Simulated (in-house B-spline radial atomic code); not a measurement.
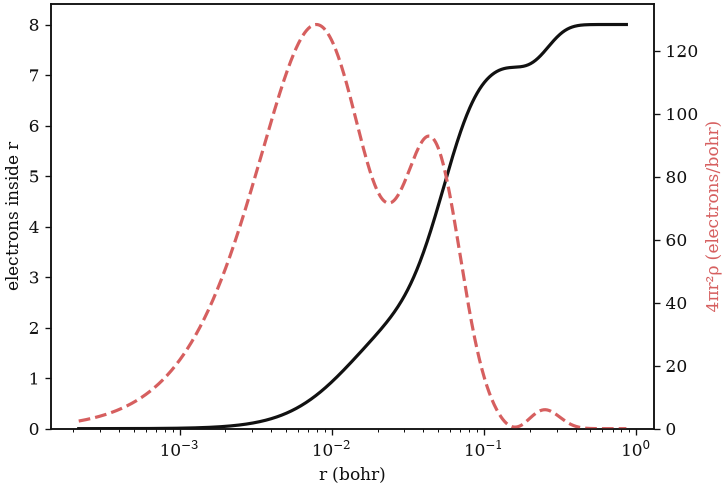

U⁸⁴⁺ (Z = 92, 8 electrons); electrons: [He] 2s2 2p3 4s1 (2p3/2: 3). Theory: Dirac-Hartree-Fock, average of configuration, Fermi nucleus, basis-set limit (computed with an in-house B-spline radial code).

The plot shows the number of electrons inside radius r (solid) and the radial density 4πr²ρ (dashed).

**Read the plot.**

The count levels off at 8 electrons. Half of them lie within 0.0455 bohr, 90 % within 0.194 bohr and 99 % within 0.359 bohr. The radial density has minima at 0.024 and 0.16 bohr, where the count stands at 2.2 and 7.2; these part the shells that the density resolves.

Timing: the run behind this took 0.2 s of wall time on one thread (processor not recorded).
